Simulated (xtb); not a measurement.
## Geometry relaxation of CH2F3Si (part 1 of 4)

The run: geometry relaxation of CH2F3Si, multiplicity 2. Method and program: GFN1-xTB (xtb 6.7.1 later snapshot).

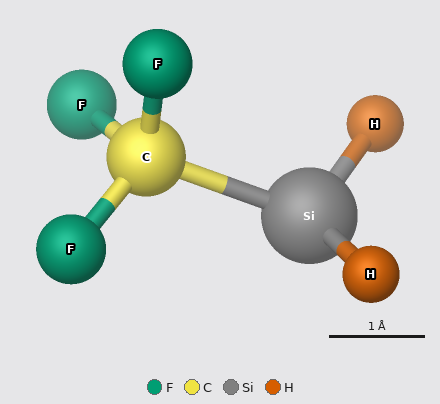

The starting structure (ball-and-stick view, seen at a tilt). Bond lengths as drawn: C–F 1.30 to 1.39 Å, C–Si 1.89 Å and H–Si 1.41 to 1.52 Å.

**The input (struc.tmol)**
```
$coord
      0.024944384845     -1.428916409136      3.088719556178  f
      0.521167567911     -1.138446606520      0.625310374639  c
      0.258287766714     -3.455061862698     -0.585871790418  f
      2.909214471600     -0.563081693355      0.590085879676  f
     -1.326833403883      1.483057062606     -0.929461794397  si
     -1.506432974768      3.778923125937      0.779776588066  h
     -0.805930397630      1.640414557004     -3.541743600035  h
$end
```

**File .CHRG**
```
0
```

**File .UHF**
```
1
```

Run on 1 thread of Arm Neoverse V2, 24 GiB of memory available, shared host.

Launch command:
```bash
xtb struc.tmol --opt extreme --gfn1 | tee struc.out
```

**Output**
```
* xtb version 6.7.1
   ID    Z sym.   atoms
    1    9 f      1, 3, 4
    2    6 c      2
    3   14 si     5
    4    1 h      6, 7

           -------------------------------------------------
          |                Calculation Setup                |
           -------------------------------------------------

          program call               : xtb struc.tmol --opt extreme --gfn1
          coordinate file            : struc.tmol
          omp threads                :                     1

########################################################################
[WARNING] Please study the warnings concerning your input carefully
-1- prog_main_parseArguments: The use of '--gfn1' is discouraged, please use '--gfn 1' next time
########################################################################

           -------------------------------------------------
          |                 G F N 1 - x T B                 |
           -------------------------------------------------

      * Hamiltonian:
        H0-scaling (s, p, d)           1.850000    2.250000    2.000000
        zeta-weighting                 0.000000
      * Dispersion:
        s8                             2.400000
        a1                             0.630000
        a2                             5.000000
        s9                             0.000000
      * Repulsion:
        kExp                           1.500000
        rExp                           1.000000
      * Coulomb:
        alpha                          2.000000
        third order                    atomic
        anisotropic                    false
      * Halogen bond correction:
        rad-scale                      1.300000
        damping                        0.440000

          ...................................................
          :                      SETUP                      :
          :.................................................:
          :  # basis functions                  30          :
          :  # atomic orbitals                  29          :
          :  # shells                           15          :
          :  # electrons                        31          :
          :  # halogen bonds                     0          :
          :  max. iterations                   250          :
          :  Hamiltonian                  GFN1-xTB          :
          :  restarted?                      false          :
          :  GBSA solvation                  false          :
          :  PC potential                    false          :
          :  electronic temp.          300.0000000     K    :
          :  accuracy                    1.0000000          :
          :  -> integral cutoff          0.2500000E+02      :
          :  -> integral neglect         0.1000000E-07      :
          :  -> SCF convergence          0.1000000E-05 Eh   :
          :  -> wf. convergence          0.2000000E-04 e    :
          :  Broyden damping             0.4000000          :
          :  net charge                          0          :
          :  unpaired electrons                  1          :
          ...................................................

 iter      E             dE          RMSdq      gap      omega  full diag
   1    -20.3175579 -0.203176E+02  0.563E+00    2.77       0.0  T
   2    -20.4231458 -0.105588E+00  0.330E+00    2.80       1.0  T
   3    -20.4274622 -0.431646E-02  0.163E+00    2.73       1.0  T
   4    -20.4284546 -0.992333E-03  0.167E-01    2.72       1.0  T
   5    -20.4285527 -0.981639E-04  0.342E-02    2.73       1.1  T
   6    -20.4285617 -0.898420E-05  0.111E-02    2.73       3.4  T
   7    -20.4285624 -0.698485E-06  0.497E-03    2.73       7.6  T
   8    -20.4285626 -0.182716E-06  0.147E-04    2.73     257.7  T
   9    -20.4285626 -0.749516E-10  0.697E-05    2.73     542.3  T

   *** convergence criteria satisfied after 9 iterations ***

         #    Occupation            Energy/Eh            Energy/eV
      -------------------------------------------------------------
         1        2.0000           -0.9110338             -24.7905
       ...           ...                  ...                  ...
        10        2.0000           -0.5764095             -15.6849
        11        2.0000           -0.5567623             -15.1503
        12        2.0000           -0.5560287             -15.1303
        13        2.0000           -0.5532229             -15.0540
        14        2.0000           -0.5128258             -13.9547
        15        2.0000           -0.4781714             -13.0117
        16        1.0000           -0.3413910              -9.2897 (HOMO)
        17                         -0.2409661              -6.5570 (LUMO)
        18                         -0.2279917              -6.2040
        19                         -0.2037599              -5.5446
        20                         -0.1656162              -4.5066
        21                         -0.1477388              -4.0202
       ...                                ...                  ...
        29                          1.3289468              36.1625
      -------------------------------------------------------------
                  HL-Gap            0.1004249 Eh            2.7327 eV
             Fermi-level           -0.3504799 Eh           -9.5370 eV

 SCC (total)                   0 d,  0 h,  0 min,  0.004 sec
 SCC setup                      ...        0 min,  0.000 sec (  1.348%)
 Dispersion                     ...        0 min,  0.000 sec (  0.599%)
 classical contributions        ...        0 min,  0.000 sec (  0.108%)
 integral evaluation            ...        0 min,  0.001 sec ( 23.633%)
 iterations                     ...        0 min,  0.001 sec ( 34.837%)
 molecular gradient             ...        0 min,  0.001 sec ( 37.119%)
 printout                       ...        0 min,  0.000 sec (  2.103%)

         :::::::::::::::::::::::::::::::::::::::::::::::::::::
         ::                     SUMMARY                     ::
         :::::::::::::::::::::::::::::::::::::::::::::::::::::
         :: total energy             -20.371819189078 Eh    ::
         :: gradient norm              0.083569821985 Eh/a0 ::
         :: HOMO-LUMO gap              2.732701648396 eV    ::
         ::.................................................::
         :: SCC energy               -20.428562592486 Eh    ::
         :: -> electrostatic           0.058296949964 Eh    ::
         :: repulsion energy           0.058426859126 Eh    ::
         :: dispersion energy         -0.001683455718 Eh    ::
         :: halogen bond corr.         0.000000000000 Eh    ::
         :: add. restraining           0.000000000000 Eh    ::
         :: total charge               0.000000000000 e     ::
         :::::::::::::::::::::::::::::::::::::::::::::::::::::

      -----------------------------------------------------------
     |                   =====================                   |
     |                        A N C O P T                        |
     |                   =====================                   |
     |               Approximate Normal Coordinate               |
     |                Rational Function Optimizer                |
      -----------------------------------------------------------

          ...................................................
          :                      SETUP                      :
          :.................................................:
          :   optimization level           extreme          :
          :   max. optcycles                   200          :
          :   ANC micro-cycles                  20          :
          :   degrees of freedom                15          :
          :.................................................:
          :   RF solver                   davidson          :
          :   write xtbopt.log                true          :
          :   linear?                        false          :
          :   energy convergence         0.5000000E-07 Eh   :
          :   grad. convergence          0.5000000E-04 Eh/α :
          :   maximum RF displ.          1.0000000          :
          :   Hlow (freq-cutoff)         0.1000000E-01      :
          :   Hmax (freq-cutoff)         5.0000000          :
          :   S6 in model hess.         20.0000000          :
          ...................................................

generating ANC from exact Hessian ...
Using Lindh-Hessian (1995)
 Shifting diagonal of input Hessian by    4.9278648343897471E-003
 Lowest  eigenvalues of input Hessian
    0.000000    0.000000    0.000000    0.000000    0.000000    0.000000
    0.010000    0.015742    0.020183    0.029566    0.058587    0.078262
    0.174403    0.218644    0.278830    0.338919    0.568765    0.708133
 Highest eigenvalues
    0.338919    0.568765    0.708133    1.255002    1.630672    1.731328

........................................................................
.............................. CYCLE    1 ..............................
........................................................................

 iter      E             dE          RMSdq      gap      omega  full diag
   1    -20.4285626 -0.204286E+02  0.293E-05    2.73       0.0  T
   2    -20.4285626 -0.552092E-11  0.819E-06    2.73    4616.6  T
   3    -20.4285626 -0.454747E-12  0.397E-06    2.73    9512.7  T
     SCC iter.                  ...        0 min,  0.000 sec
     gradient                   ...        0 min,  0.001 sec
 * total energy  :   -20.3718192 Eh     change       -0.3739586E-10 Eh
   gradient norm :     0.0835700 Eh/α   predicted     0.0000000E+00 (-100.00%)
   displ. norm   :     0.6083571 α      lambda       -0.2986045E-01
   maximum displ.:     0.3493155 α      in ANC's #3, #2, #6, ...

........................................................................
.............................. CYCLE    2 ..............................
........................................................................

 iter      E             dE          RMSdq      gap      omega  full diag
   1    -20.4331143 -0.204331E+02  0.609E-01    3.68       0.0  T
   2    -20.4333480 -0.233698E-03  0.281E-01    3.69       1.0  T
   3    -20.4333706 -0.226243E-04  0.600E-02    3.71       1.0  T
   4    -20.4333807 -0.101552E-04  0.220E-02    3.71       1.7  T
   5    -20.4333812 -0.464973E-06  0.496E-03    3.71       7.6  T
   6    -20.4333812 -0.323442E-07  0.760E-04    3.71      49.7  T
   7    -20.4333812 -0.183805E-08  0.143E-04    3.71     263.5  T
   8    -20.4333812 -0.103153E-09  0.206E-05    3.71    1837.2  T
     SCC iter.                  ...        0 min,  0.001 sec
     gradient                   ...        0 min,  0.001 sec
 * total energy  :   -20.3890741 Eh     change       -0.1725491E-01 Eh
   gradient norm :     0.0325425 Eh/α   predicted    -0.2045587E-01 (  18.55%)
   displ. norm   :     0.1959492 α      lambda       -0.2814758E-02
   maximum displ.:     0.1303153 α      in ANC's #1, #4, #9, ...

........................................................................
.............................. CYCLE    3 ..............................
........................................................................

 iter      E             dE          RMSdq      gap      omega  full diag
   1    -20.4354754 -0.204355E+02  0.783E-02    3.73       0.0  T
   2    -20.4355176 -0.421194E-04  0.371E-02    3.73       1.0  T
   3    -20.4355199 -0.237277E-05  0.151E-02    3.73       2.5  T
   4    -20.4355202 -0.244146E-06  0.672E-03    3.73       5.6  T
   5    -20.4355202 -0.538798E-07  0.132E-03    3.73      28.6  T
   6    -20.4355202 -0.810299E-09  0.308E-04    3.73     122.8  T
   7    -20.4355202 -0.685993E-10  0.363E-05    3.73    1041.6  T
   8    -20.4355202 -0.537526E-11  0.474E-07    3.73   79676.4  T
     SCC iter.                  ...        0 min,  0.001 sec
     gradient                   ...        0 min,  0.001 sec
 * total energy  :   -20.3907314 Eh     change       -0.1657254E-02 Eh
   gradient norm :     0.0124768 Eh/α   predicted    -0.1461417E-02 ( -11.82%)
   displ. norm   :     0.1059120 α      lambda       -0.4521892E-03
   maximum displ.:     0.0900300 α      in ANC's #1, #4, #9, ...

........................................................................
.............................. CYCLE    4 ..............................
........................................................................

 iter      E             dE          RMSdq      gap      omega  full diag
   1    -20.4368418 -0.204368E+02  0.383E-02    3.74       0.0  T
   2    -20.4368497 -0.792775E-05  0.183E-02    3.74       2.1  T
   3    -20.4368500 -0.356874E-06  0.630E-03    3.74       6.0  T
   4    -20.4368501 -0.289595E-07  0.248E-03    3.74      15.2  T
   5    -20.4368501 -0.141918E-07  0.640E-04    3.74      59.1  T
   6    -20.4368501 -0.136353E-09  0.133E-04    3.74     284.7  T
   7    -20.4368501 -0.178275E-10  0.103E-05    3.74    3675.5  T
     SCC iter.                  ...        0 min,  0.001 sec
     gradient                   ...        0 min,  0.001 sec
 * total energy  :   -20.3910031 Eh     change       -0.2717644E-03 Eh
   gradient norm :     0.0040345 Eh/α   predicted    -0.2286291E-03 ( -15.87%)
   displ. norm   :     0.0569696 α      lambda       -0.6913912E-04
   maximum displ.:     0.0507663 α      in ANC's #1, #3, #10, ...

........................................................................
.............................. CYCLE    5 ..............................
........................................................................

 iter      E             dE          RMSdq      gap      omega  full diag
   1    -20.4370522 -0.204371E+02  0.886E-03    3.76       0.0  T
   2    -20.4370530 -0.755308E-06  0.305E-03    3.76      12.4  T
   3    -20.4370530 -0.323605E-07  0.160E-03    3.76      23.7  T
   4    -20.4370530 -0.522682E-09  0.698E-04    3.76      54.1  T
   5    -20.4370530 -0.785889E-09  0.811E-05    3.76     466.0  T
   6    -20.4370530 -0.548184E-11  0.237E-05    3.76    1598.1  T
     SCC iter.                  ...        0 min,  0.001 sec
     gradient                   ...        0 min,  0.001 sec
 * total energy  :   -20.3910496 Eh     change       -0.4645346E-04 Eh
   gradient norm :     0.0025856 Eh/α   predicted    -0.3468043E-04 ( -25.34%)
   displ. norm   :     0.0562753 α      lambda       -0.4871637E-04
   maximum displ.:     0.0413426 α      in ANC's #1, #3, #6, ...

........................................................................
.............................. CYCLE    6 ..............................
........................................................................

 iter      E             dE          RMSdq      gap      omega  full diag
   1    -20.4373818 -0.204374E+02  0.912E-03    3.76       0.0  T
   2    -20.4373823 -0.465865E-06  0.427E-03    3.76       8.9  T
   3    -20.4373823 -0.233454E-07  0.135E-03    3.76      27.9  T
   4    -20.4373823 -0.345969E-08  0.590E-04    3.76      64.0  T
   5    -20.4373823 -0.592532E-09  0.122E-04    3.76     308.6  T
   6    -20.4373823 -0.634159E-11  0.317E-05    3.76    1193.1  T
     SCC iter.                  ...        0 min,  0.001 sec
     gradient                   ...        0 min,  0.001 sec
 * total energy  :   -20.3910885 Eh     change       -0.3890239E-04 Eh
   gradient norm :     0.0025696 Eh/α   predicted    -0.2443617E-04 ( -37.19%)
   displ. norm   :     0.1463926 α      lambda       -0.1096321E-03
   maximum displ.:     0.0899754 α      in ANC's #1, #3, #6, ...

........................................................................
.............................. CYCLE    7 ..............................
........................................................................

 iter      E             dE          RMSdq      gap      omega  full diag
   1    -20.4375370 -0.204375E+02  0.126E-02    3.77       0.0  T
   2    -20.4375385 -0.142614E-05  0.595E-03    3.77       6.4  T
   3    -20.4375385 -0.758430E-07  0.301E-03    3.77      12.6  T
   4    -20.4375385 -0.460602E-08  0.143E-03    3.77      26.5  T
   5    -20.4375385 -0.188209E-08  0.852E-05    3.77     443.6  T
   6    -20.4375385 -0.279847E-10  0.992E-07    3.77   38113.1  T
     SCC iter.                  ...        0 min,  0.001 sec
     gradient                   ...        0 min,  0.001 sec
 * total energy  :   -20.3911769 Eh     change       -0.8845077E-04 Eh
   gradient norm :     0.0044683 Eh/α   predicted    -0.5598950E-04 ( -36.70%)
   displ. norm   :     0.3475519 α      lambda       -0.2431849E-03
   maximum displ.:     0.1944425 α      in ANC's #1, #6, #3, ...

........................................................................
.............................. CYCLE    8 ..............................
........................................................................
```

Run time: the xtb run behind this (7 atoms in its input) took 0.099 s on one thread of Arm Neoverse V2. The machine was shared, so the time is rough.
